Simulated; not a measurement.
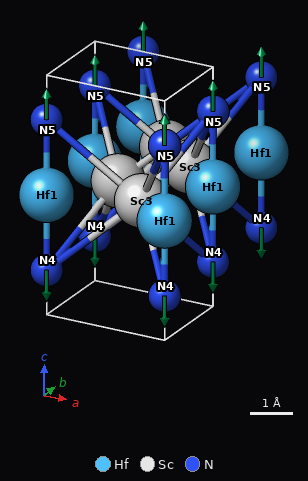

A relaxation of solid HfSc2N2 (a generated structure, set up in P6/mmm) (coarse preliminary run). The starting structure is drawn; green arrows show the displacements (the part carried along by the change of the cell is left out), magnified 2 times.

The picture is a ball-and-stick view of the cell of the calculation, repeated 1 × 2 × 1 with one cell outlined, seen slightly off an axis.

The calculation used DFT PBE, scalar-relativistic, plane waves, PAW.

Input
```yaml
crystal:
  lattice:
    - [4.10749722, 0.0, 0.0]
    - [-2.05374861, 3.55719694, 0.0]
    - [0.0, 0.0, 5.87093941]
  atoms:
    - { symbol: Hf, position: [0.0, 0.0, 0.5] }
    - { symbol: Sc, position: [0.33333333, 0.66666667, 0.5] }
    - { symbol: Sc, position: [0.66666667, 0.33333333, 0.5] }
    - { symbol: "N", position: [0.0, 0.0, 0.18590781] }
    - { symbol: "N", position: [0.0, 0.0, 0.81409219] }
basis:
  ecutwfc: 420
kpoints:
  mp_grid: { grid: [6, 6, 4] }
hamiltonian:
  xc: pbe
scf:
  occupations: { method: gaussian, width: 0.1 }
  lower_state_search: "off"
output:
  forces: true
  stress: true
  eigenvalues: true
relax:
  adjacent_minimum: "off"
  f_tol: 0.04
  max_steps: 70
  cell: { stress_tol: 0.4 }
```

Run as
```bash
dft run input.yaml --threads 1 --pin off --max-ram 2560MiB --backend cpu --events-out ev --progress --plain --runs-dir out
```

Atoms of which element are displaced furthest, and by how much?

Nitrogen: up to 0.40 Å, against 0.00 Å for scandium.

What did the optimiser do to the structure, and how much energy did it gain?

The largest moves relative to the cell, 0.40 Å, are those of N4 and N5. N5 goes along +c. Sc and Hf stay in place. The drawn cell changes as follows: a = b 4.107 → 5.363 Å (+30.6 %), c 5.871 → 5.379 Å (−8.4 %); the volume changes by +56.2 %. Near-neighbour distances that change, for instance: N4–N5 2.183 → 1.204 Å, Sc2–N4 3.004 → 3.734 Å, Hf1–Sc2 2.371 → 3.096 Å, Sc2–Sc3 2.371 → 3.096 Å. New bonds form: N4–N5 (2.18 → 1.20 Å). The space group stays P6/mmm (No. 191). After 13 accepted moves (16 points after the start) the energy has fallen by 2351 meV per atom. Largest force component: 3.3 eV/Å at the start, 0.013 eV/Å at the end. The pressure goes from 45.77 to 0.04 GPa. The line search rejected the trial step at point 4 of the run. The SCF was repeated twice at an unchanged geometry on a basis and grid sized afresh for the cell, which shifted the energy by 121 meV per atom at most.

Timing: the PBE cell relaxation behind this (5 atoms in its input) took 81 s (wall time) on one thread of Arm Neoverse V2, with a peak memory of 0.44 GiB. The host was shared, so the time is rough. The program was a development build.
